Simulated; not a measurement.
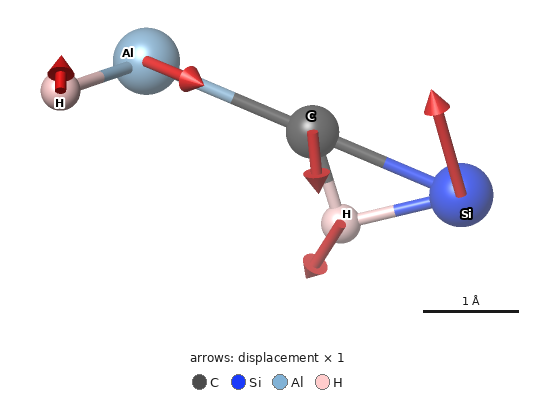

This is a relaxation of CH$_{2}$AlSi (multiplicity 2). The starting structure is drawn; red arrows show the displacements, at their true length. The two geometries are superimposed by the best rigid fit.

A ball-and-stick model, seen from a free direction.

Theory: UKS PBE-D4/def2-SVP. Settings: force threshold 0.03 eV/Å; at most 250 steps.

Question: Atoms of which element are displaced furthest, and by how much?

Answer: Silicon: up to 1.27 Å, against 0.91 Å for hydrogen.

Question: What did the optimiser do to the structure, and how much energy did it gain?

Answer: The largest move after the best rigid fit is that of the Si atom, 1.27 Å. By element the largest moves are Si 1.27 Å, H 0.91 Å, Al 0.90 Å, C 0.71 Å. Among the contacts that change: H–Si 1.325 → 2.745 Å, Al–Si 3.605 → 2.400 Å, C–Si 1.703 → 1.768 Å, C–H 1.060 → 1.104 Å. Bonds break, among them: H–Si (1.32 → 2.75 Å). Bond angles that change, for instance: Si–C–Al 180.0° → 81.1°, Si–C–H 51.0° → 144.8°, C–Al–H 118.8° → 147.1°. After 17 geometry steps the energy has fallen by 2.634 eV. The largest force component goes from 7 to 0.015 eV/Å.

Time and hardware: a run of the calculation behind this (5 atoms in its input) took 27 s on 2 threads of Arm Neoverse V1. The command was `dft run in.yaml --threads 2 --pin off --events-out ev --progress --plain --max-ram 4352MiB`. The host was shared, so the time is rough. The program was a development build.
